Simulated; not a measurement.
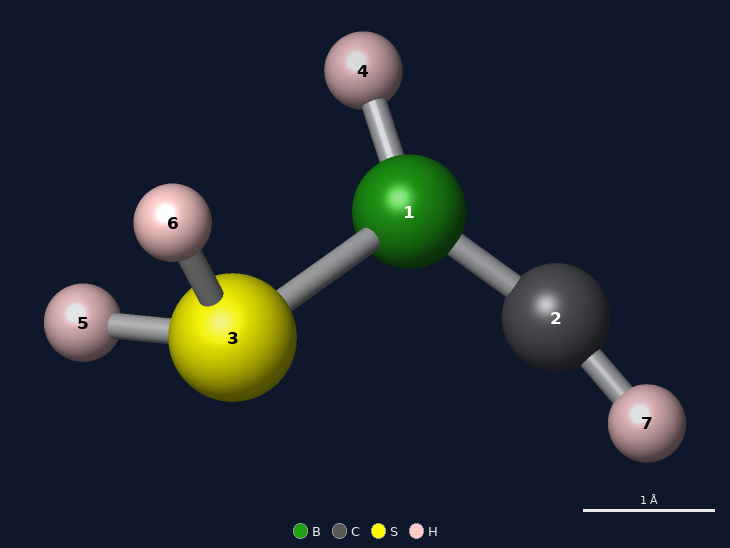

The atoms are numbered. State: neutral, doublet. The geometry was computed by an optimisation with PBE0-D4/def2-TZVP. No frequency run is at hand to confirm it as a minimum.

Q: What is the geometry at B1?

A: B1 has 3 neighbours (C2 at 1.39, S3 at 1.95, H4 at 1.19 Å); the arrangement is trigonal planar.

Q: How are the neighbours of atom 3 arranged?

A: S3 has 3 neighbours (B1 at 1.95, H5 at 1.35, H6 at 1.35 Å); the arrangement is trigonal pyramidal.

Cost: the PBE0-D4/def2-TZVP run behind this (7 atoms in its input) took 43 s on 2 threads of Arm Neoverse V2. The host was shared, and the program was a development build.
